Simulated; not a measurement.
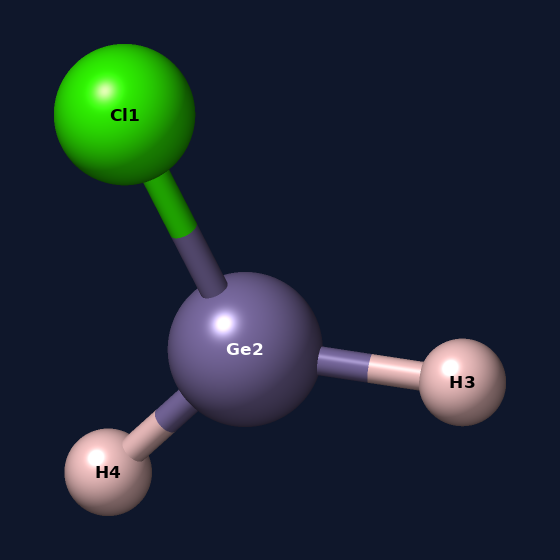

Numbered structure. Charge +1, singlet. Computed geometry: PBE0-D4/def2-TZVP optimisation. No frequency run is at hand to confirm it as a minimum.

### What is the geometry at Ge2?

Ge2 has 3 neighbours (Cl1 at 2.04, H3 at 1.52, H4 at 1.52 Å); the arrangement is trigonal planar.

The PBE0-D4/def2-TZVP run behind this (4 atoms in its input) needed 4.2 s on 2 threads of Intel Xeon Platinum 8488C. The host was shared with other jobs. The program was a development build.
